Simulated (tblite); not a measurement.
## Geometry relaxation of C₇H₁₀O₂Si (part 1 of 4)

The run: geometry relaxation of C₇H₁₀O₂Si. Method and program: GFN2-xTB geometry optimisation, gas phase (tblite 0.8.0).

It belongs to a series of runs on one base structure; here: H on C replaced by COOH.

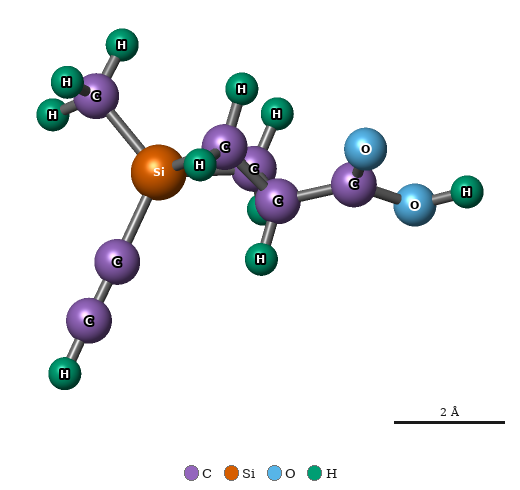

Fig. 1: The starting structure (ball-and-stick view, seen at a tilt). Bond lengths as drawn: C–C 1.19 to 1.54 Å, C–H 1.07 to 1.11 Å, C–O 1.27 to 1.40 Å, C–Si 1.80 to 1.88 Å and H–O 1.04 Å.

### Input file
```
{"job": {"kind": "relax", "xc": "GFN2-xTB", "basis": "xTB"}, "charge": 0, "multiplicity": 1}
C      2.519700    -0.901500    -2.406200
C      1.944400    -0.430700    -1.476800
Si     1.122400     0.254900    -0.024300
C      2.107900     1.411000     0.998400
C     -0.186100    -0.772900     0.770700
C     -1.063900    -0.487300    -0.457900
C     -2.519500    -0.566100    -0.229400
O     -3.247800     0.461600    -0.424800
O     -3.153300    -1.733300     0.211600
C     -0.588400     0.956700    -0.344300
H      3.001700    -1.311600    -3.264500
H      2.151500     2.385500     0.459000
H      3.155300     1.048100     1.055300
H      1.704800     1.628600     2.003100
H      0.086200    -1.837500     0.790000
H     -0.613100    -0.403500     1.728100
H     -0.694300    -1.017300    -1.353000
H     -4.180000    -1.733400     0.352900
H     -1.007000     1.537400     0.497100
H     -0.545600     1.522000    -1.297600
```

The first line tells a small driver script what to run in tblite; the rest is the geometry in Å.

Run on 1 CPU thread, shared host.

Command:
```bash
OMP_NUM_THREADS=1 python <driver script> task.json out
```

### The program's output
```
step      E/eV     max force
  0    -810.38535    5.405
  1    -810.95193    5.344
  2    -811.27306    3.360
  3    -811.40596    3.358
  4    -811.64782    1.197
  5    -811.79686    0.819
  6    -811.85830    0.648
  7    -811.91099    0.550
  8    -811.94338    0.397
  9    -811.97088    0.444
 10    -811.98976    0.329
 11    -812.00381    0.300
 12    -812.01704    0.258
 13    -812.03045    0.281
 14    -812.04244    0.284
 15    -812.05342    0.230
 16    -812.06334    0.212
 17    -812.07243    0.253
 18    -812.08124    0.235
 19    -812.08960    0.232
 20    -812.09836    0.205
 21    -812.10853    0.263
 22    -812.11753    0.241
 23    -812.12314    0.196
 24    -812.12690    0.145
 25    -812.13056    0.156
 26    -812.13502    0.211
 27    -812.13977    0.181
 28    -812.14367    0.179
 29    -812.14679    0.138
 30    -812.14999    0.158
 31    -812.15372    0.175
 32    -812.15790    0.222
 33    -812.16211    0.196
 34    -812.16589    0.143
 35    -812.16907    0.126
 36    -812.17166    0.112
 37    -812.17392    0.134
 38    -812.17610    0.129
 39    -812.17829    0.131
 40    -812.18058    0.139
 41    -812.18305    0.171
 42    -812.18491    0.345
 43    -812.18787    0.122
 44    -812.19055    0.156
 45    -812.19256    0.113
 46    -812.19438    0.127
 47    -812.19684    0.181
 48    -812.19953    0.163
 49    -812.20188    0.115
 50    -812.20374    0.132
 51    -812.20567    0.131
 52    -812.20832    0.170
 53    -812.21268    0.171
 54    -812.21671    0.288
 55    -812.22104    0.209
 56    -812.22438    0.273
 57    -812.22662    0.108
 58    -812.22833    0.207
 59    -812.22996    0.143
 60    -812.23228    0.140
 61    -812.23346    0.127
 62    -812.23506    0.085
 63    -812.23610    0.066
 64    -812.23701    0.065
 65    -812.23781    0.122
 66    -812.23875    0.078
 67    -812.24009    0.078
 68    -812.24234    0.097
 69    -812.24395    0.133
 70    -812.24674    0.155
 71    -812.25029    0.148
 72    -812.25195    0.508
 73    -812.25605    0.321
 74    -812.25864    0.110
 75    -812.26091    0.149
 76    -812.26298    0.225
 77    -812.26582    0.199
 78    -812.26856    0.166
 79    -812.27052    0.093
 80    -812.27095    0.233
 81    -812.27165    0.060
 82    -812.27197    0.050
 83    -812.27227    0.050
 84    -812.27248    0.055
 85    -812.27260    0.038
 86    -812.27271    0.039
 87    -812.27283    0.025
 88    -812.27296    0.031
 89    -812.27309    0.048
 90    -812.27321    0.060
 91    -812.27333    0.055
 92    -812.27344    0.037
 93    -812.27355    0.027
 94    -812.27370    0.039
 95    -812.27393    0.056
 96    -812.27422    0.055
 97    -812.27445    0.036
 98    -812.27455    0.017
 99    -812.27457    0.052
100    -812.27462    0.015
101    -812.27464    0.015
102    -812.27468    0.017
103    -812.27472    0.014
104    -812.27474    0.009
```

### Trajectory as extended XYZ (Å, eV, eV/Å), 41 of the 105 frames kept, from step=0 to step=104
```
20
Properties=species:S:1:pos:R:3:forces:R:3 step=0 energy=-810.38535
C     2.5197   -0.9015   -2.4062    0.9270  -0.8030  -1.6670
C     1.9444   -0.4307   -1.4768   -0.1660   0.0740   0.3650
Si    1.1224    0.2549   -0.0243   -0.1210   1.1010   1.0110
C     2.1079    1.4110    0.9984    1.6350   1.4760   0.5370
C    -0.1861   -0.7729    0.7707   -0.0280  -3.6390   0.7030
C    -1.0639   -0.4873   -0.4579   -0.2190   0.5660   1.6160
C    -2.5195   -0.5661   -0.2294   -4.8840   2.2790  -0.4080
O    -3.2478    0.4616   -0.4248    2.2600  -3.5740   0.7700
O    -3.1533   -1.7333    0.2116   -0.1140   0.8590  -0.3010
C    -0.5884    0.9567   -0.3443    0.5500   1.9330  -2.8350
H     3.0017   -1.3116   -3.2645   -0.1970   0.1910   0.4020
H     2.1515    2.3855    0.4590    0.0740  -0.6330   0.4710
H     3.1553    1.0481    1.0553   -0.6890   0.3860   0.3260
H     1.7048    1.6286    2.0031    0.3590  -0.3180  -0.5720
H     0.0862   -1.8375    0.7900   -0.4720  -0.0970   0.8400
H    -0.6131   -0.4035    1.7281    0.3010  -0.5240  -0.8240
H    -0.6943   -1.0173   -1.3530   -0.4790   0.2520   0.4590
H    -4.1800   -1.7334    0.3529    2.3800   0.7310  -0.5200
H    -1.0070    1.5374    0.4971   -0.0320  -0.4280  -0.8700
H    -0.5456    1.5220   -1.2976   -1.0870   0.1680   0.4980
20
Properties=species:S:1:pos:R:3:forces:R:3 step=3 energy=-811.40596
C     2.5349   -0.9155   -2.4366   -1.6130   1.3170   2.6350
C     1.9463   -0.4333   -1.4711    1.3140  -1.0490  -1.9140
Si    1.1150    0.2889    0.0156    0.1030  -0.0280   0.2000
C     2.1570    1.4565    1.0169   -0.0930  -0.1490  -0.0710
C    -0.1907   -0.8583    0.7809    0.3090  -0.3660  -0.3220
C    -1.0831   -0.4707   -0.4024   -0.1820   0.0250  -0.0460
C    -2.5872   -0.5809   -0.2255   -1.2050   3.0030  -0.4240
O    -3.2614    0.4475   -0.4193    0.8490  -2.2700   0.4030
O    -3.1420   -1.7113    0.1993    0.9080  -0.5380  -0.0570
C    -0.5710    0.9929   -0.4081   -0.0710  -0.2550  -0.3670
H     3.0037   -1.3126   -3.2662    0.3520  -0.3000  -0.6180
H     2.1598    2.3781    0.4730    0.2710   0.5580  -0.0320
H     3.1466    1.0620    1.0739    0.5670   0.0840   0.3420
H     1.7214    1.6184    1.9874    0.1690   0.0700   0.2890
H     0.0727   -1.8892    0.8303   -0.2690  -0.7830   0.4770
H    -0.5990   -0.4342    1.6961    0.0740  -0.4680   0.0410
H    -0.7253   -1.0001   -1.3200   -0.6020   0.2730   0.6070
H    -4.0991   -1.7012    0.3329   -0.0510   0.4570  -0.1420
H    -1.0050    1.5208    0.4477   -0.0590   0.0850  -0.5700
H    -0.5987    1.5528   -1.3175   -0.7710   0.3340  -0.4300
20
Properties=species:S:1:pos:R:3:forces:R:3 step=5 energy=-811.79686
C     2.5233   -0.9074   -2.4229    0.2010  -0.1730  -0.3660
C     1.9573   -0.4403   -1.4698   -0.0640   0.1270   0.4030
Si    1.1192    0.2957    0.0348    0.0380  -0.3730  -0.4270
C     2.1754    1.4699    1.0212    0.0390  -0.0790  -0.0630
C    -0.1795   -0.9036    0.7673    0.1240  -0.1210   0.0090
C    -1.1053   -0.4607   -0.3790    0.1880   0.2310  -0.1590
C    -2.6032   -0.5357   -0.2251    0.6410  -0.2680   0.3310
O    -3.2943    0.4217   -0.4144   -0.7450   0.3300  -0.0800
O    -3.0946   -1.7202    0.1885    0.1190   0.1730  -0.0830
C    -0.5672    0.9891   -0.4479   -0.0910   0.0170  -0.2980
H     3.0108   -1.3185   -3.2775   -0.2410   0.1900   0.3970
H     2.1792    2.4044    0.4787    0.2630   0.2020   0.1510
H     3.1731    1.0740    1.1013    0.2520   0.1830   0.1920
H     1.7387    1.6180    1.9961    0.1590   0.1480   0.2250
H     0.0532   -1.9627    0.8737   -0.3710   0.1290   0.0130
H    -0.5874   -0.4756    1.6832    0.1360  -0.4100   0.1570
H    -0.7734   -0.9789   -1.2740   -0.3670  -0.2550  -0.2550
H    -4.0589   -1.6649    0.3160    0.1980   0.0290  -0.0900
H    -1.0070    1.5189    0.3934   -0.0800   0.3020  -0.1830
H    -0.6645    1.5875   -1.3566   -0.3950  -0.3820   0.1260
20
Properties=species:S:1:pos:R:3:forces:R:3 step=8 energy=-811.94338
C     2.5192   -0.9053   -2.4207   -0.0360   0.0380   0.1180
C     1.9726   -0.4450   -1.4536    0.0870  -0.0410   0.0250
Si    1.1252    0.2812    0.0202    0.0070   0.2930   0.2050
C     2.1920    1.4727    1.0222    0.0690   0.0240   0.1000
C    -0.1680   -0.9323    0.7577   -0.1480   0.2630  -0.0540
C    -1.1041   -0.4396   -0.3768   -0.0730  -0.1430  -0.0670
C    -2.5911   -0.5061   -0.2023   -0.2270   0.0260  -0.0650
O    -3.3539    0.4056   -0.4100    0.2120  -0.0360   0.1170
O    -3.0512   -1.7087    0.1776    0.0390   0.0050   0.1460
C    -0.5673    0.9904   -0.4836    0.0920   0.0290   0.2380
H     2.9993   -1.3100   -3.2599    0.0600  -0.0610  -0.1430
H     2.2171    2.4312    0.5017    0.1250  -0.1600   0.1790
H     3.2065    1.1018    1.1352   -0.0740   0.1110   0.0040
H     1.7683    1.6305    2.0134    0.1220   0.0330  -0.1200
H     0.0053   -1.9988    0.8947   -0.1530   0.1200  -0.3460
H    -0.5652   -0.5400    1.6918    0.0880  -0.0740   0.1520
H    -0.8403   -0.9937   -1.2754   -0.2010  -0.1540  -0.2140
H    -4.0136   -1.6415    0.2957    0.0400  -0.1390  -0.0450
H    -1.0125    1.5468    0.3400    0.0420   0.1870  -0.0110
H    -0.7434    1.5713   -1.3806   -0.0680  -0.3200  -0.2170
20
Properties=species:S:1:pos:R:3:forces:R:3 step=10 energy=-811.98976
C     2.5184   -0.9044   -2.4164   -0.0240   0.0360   0.1170
C     1.9824   -0.4473   -1.4421    0.0730  -0.0220   0.0020
Si    1.1286    0.2906    0.0215   -0.0210   0.1960   0.2160
C     2.1997    1.4715    1.0277    0.0920   0.0680   0.1000
C    -0.1733   -0.9211    0.7520   -0.0770  -0.0170  -0.0340
C    -1.1045   -0.4401   -0.3864   -0.1750   0.0040   0.0690
C    -2.5922   -0.4997   -0.1960   -0.0720  -0.0070  -0.1030
O    -3.3628    0.4035   -0.4014    0.1620   0.0950   0.0900
O    -3.0374   -1.7031    0.1852    0.0070  -0.1420   0.1580
C    -0.5647    0.9930   -0.4810   -0.1050  -0.0380  -0.1290
H     2.9955   -1.3083   -3.2575    0.0610  -0.0680  -0.1440
H     2.2398    2.4301    0.5222    0.0470   0.0340  -0.0100
H     3.2144    1.1185    1.1459    0.0780  -0.0840  -0.0020
H     1.7858    1.6394    2.0147   -0.0160   0.0000   0.0690
H    -0.0237   -1.9902    0.8703    0.0180  -0.0230  -0.3280
H    -0.5521   -0.5657    1.7098   -0.0170   0.0820  -0.0120
H    -0.8757   -1.0141   -1.2982   -0.0980   0.1460   0.1760
H    -4.0006   -1.6485    0.2872   -0.0470  -0.1500   0.0030
H    -1.0125    1.5739    0.3264    0.0380   0.0230  -0.0340
H    -0.7703    1.5326   -1.3967    0.0750  -0.1340  -0.2030
20
Properties=species:S:1:pos:R:3:forces:R:3 step=13 energy=-812.03045
C     2.5212   -0.9039   -2.4075    0.0590  -0.0290  -0.0330
C     1.9964   -0.4476   -1.4244   -0.0030   0.0660   0.0800
Si    1.1266    0.3152    0.0394   -0.0200  -0.1660  -0.2260
C     2.2190    1.4806    1.0454   -0.0100   0.0040  -0.0030
C    -0.1860   -0.9144    0.7440    0.0820  -0.0650  -0.0040
C    -1.1223   -0.4355   -0.3829    0.0600   0.1010   0.0840
C    -2.6013   -0.5013   -0.1936    0.0420  -0.0050   0.2590
O    -3.3569    0.4147   -0.3834   -0.1600  -0.0040   0.0210
O    -3.0285   -1.7090    0.2078   -0.1030   0.0770  -0.0560
C    -0.5758    0.9915   -0.4960   -0.0100   0.0180  -0.1370
H     2.9942   -1.3109   -3.2636   -0.1230   0.0860   0.2100
H     2.2661    2.4363    0.5381    0.0390   0.0950  -0.0150
H     3.2321    1.1201    1.1559    0.0360  -0.1090   0.0260
H     1.7995    1.6478    2.0284    0.0240   0.0270   0.1340
H    -0.0439   -1.9881    0.8071    0.1010  -0.0240  -0.1240
H    -0.5444   -0.5791    1.7195   -0.0780  -0.0170  -0.1170
H    -0.9162   -1.0122   -1.2947    0.0680   0.0910   0.1010
H    -3.9942   -1.6763    0.2816   -0.0750  -0.1460   0.0660
H    -1.0083    1.5983    0.3043   -0.0400  -0.0230  -0.1840
H    -0.7823    1.4848   -1.4381    0.1120   0.0220  -0.0820
20
Properties=species:S:1:pos:R:3:forces:R:3 step=16 energy=-812.06334
C     2.5247   -0.9014   -2.3916   -0.0270   0.0400   0.0880
C     2.0135   -0.4422   -1.4038   -0.0010   0.0410   0.0060
Si    1.1242    0.3244    0.0354    0.0360   0.1180   0.0830
C     2.2350    1.4891    1.0612   -0.0900  -0.0700  -0.0490
C    -0.1851   -0.9186    0.7329    0.0680   0.0720  -0.0530
C    -1.1356   -0.4200   -0.3667    0.0040  -0.0390  -0.0560
C    -2.6120   -0.4922   -0.1595   -0.1110   0.0920   0.0530
O    -3.3735    0.4183   -0.3599   -0.1150  -0.0700   0.1130
O    -3.0293   -1.7088    0.2224   -0.0340  -0.0060   0.0090
C    -0.5824    0.9925   -0.5298    0.1550   0.0400   0.0510
H     2.9811   -1.3058   -3.2484    0.0250  -0.0290  -0.0090
H     2.2973    2.4522    0.5540    0.0160  -0.1340   0.1040
H     3.2494    1.1081    1.1702   -0.2110  -0.0100  -0.0160
H     1.8194    1.6579    2.0543    0.0990  -0.0190  -0.1330
H    -0.0478   -1.9959    0.7366    0.1200   0.0550   0.0620
H    -0.5466   -0.5991    1.7110    0.0070  -0.1360  -0.0310
H    -0.9480   -0.9971   -1.2747    0.0500  -0.0790  -0.0980
H    -3.9966   -1.7187    0.2846   -0.0370  -0.0250   0.0470
H    -1.0110    1.6198    0.2522   -0.0650   0.1170  -0.1550
H    -0.7817    1.4482   -1.4929    0.1110   0.0430  -0.0150
20
Properties=species:S:1:pos:R:3:forces:R:3 step=18 energy=-812.08124
C     2.5263   -0.8980   -2.3781   -0.0250   0.0350   0.0580
C     2.0217   -0.4340   -1.3904    0.0160   0.0260  -0.0290
Si    1.1251    0.3344    0.0345   -0.0510   0.1330   0.1870
C     2.2350    1.4871    1.0649   -0.0260  -0.0190   0.0070
C    -0.1777   -0.9155    0.7230   -0.0380   0.0220  -0.0460
C    -1.1405   -0.4128   -0.3632   -0.0760  -0.0110  -0.1140
C    -2.6228   -0.4831   -0.1332   -0.0590  -0.0220  -0.2030
O    -3.3950    0.4170   -0.3378   -0.0120   0.0090   0.1730
O    -3.0359   -1.7078    0.2304    0.0610  -0.0730   0.0820
C    -0.5751    0.9966   -0.5460   -0.0480  -0.0020   0.0010
H     2.9733   -1.3035   -3.2361    0.0810  -0.0730  -0.0860
H     2.3150    2.4516    0.5697   -0.0080  -0.0540   0.0080
H     3.2420    1.0977    1.1759   -0.0710  -0.0800  -0.0380
H     1.8370    1.6623    2.0604   -0.0270  -0.0370  -0.0440
H    -0.0371   -1.9922    0.7013    0.1390   0.0510   0.1040
H    -0.5490   -0.6199    1.7029    0.0570  -0.1160   0.0420
H    -0.9579   -0.9948   -1.2719   -0.0530  -0.0460  -0.0420
H    -4.0039   -1.7467    0.2920    0.0420   0.0810   0.0220
H    -1.0188    1.6411    0.2108   -0.0330   0.1440  -0.0880
H    -0.7671    1.4312   -1.5218    0.1320   0.0310   0.0060
20
Properties=species:S:1:pos:R:3:forces:R:3 step=21 energy=-812.10853
C     2.5297   -0.8911   -2.3567    0.0310  -0.0210  -0.0790
C     2.0331   -0.4137   -1.3700   -0.0330   0.0540   0.0000
Si    1.1152    0.3615    0.0499   -0.1160  -0.1410  -0.1890
C     2.2336    1.4835    1.0743    0.0700   0.0440   0.0740
C    -0.1758   -0.9081    0.7032   -0.1290  -0.0610   0.0460
C    -1.1576   -0.4028   -0.3731   -0.0170   0.0140  -0.0220
C    -2.6443   -0.4793   -0.1187    0.1030  -0.0940   0.0000
O    -3.4292    0.4180   -0.2780    0.0680  -0.0080   0.0760
O    -3.0383   -1.7135    0.2518    0.0820   0.0160  -0.0670
C    -0.5751    1.0042   -0.5708   -0.1840   0.0220  -0.0580
H     2.9700   -1.3075   -3.2218   -0.0210   0.0340   0.1460
H     2.3402    2.4456    0.5914    0.0010   0.1000  -0.1030
H     3.2236    1.0652    1.1777    0.1380  -0.1320  -0.0230
H     1.8555    1.6637    2.0692   -0.1520  -0.0100   0.1700
H     0.0035   -1.9780    0.6611    0.0810   0.0080   0.0210
H    -0.5454   -0.6673    1.6968    0.0020  -0.0080   0.0610
H    -0.9801   -0.9973   -1.2754   -0.0920   0.0170  -0.0400
H    -4.0068   -1.7768    0.3087    0.1220   0.1360   0.0520
H    -1.0365    1.6939    0.1341   -0.0440   0.0250  -0.0250
H    -0.7205    1.4103   -1.5666    0.0890   0.0040  -0.0380
```

Time and hardware: the GFN2-xTB geometry optimisation behind this (20 atoms in its input) took 3.5 s of wall time on one thread of Intel Xeon at 2.5 GHz, with a peak memory of 0.18 GiB. The machine was shared with other jobs.
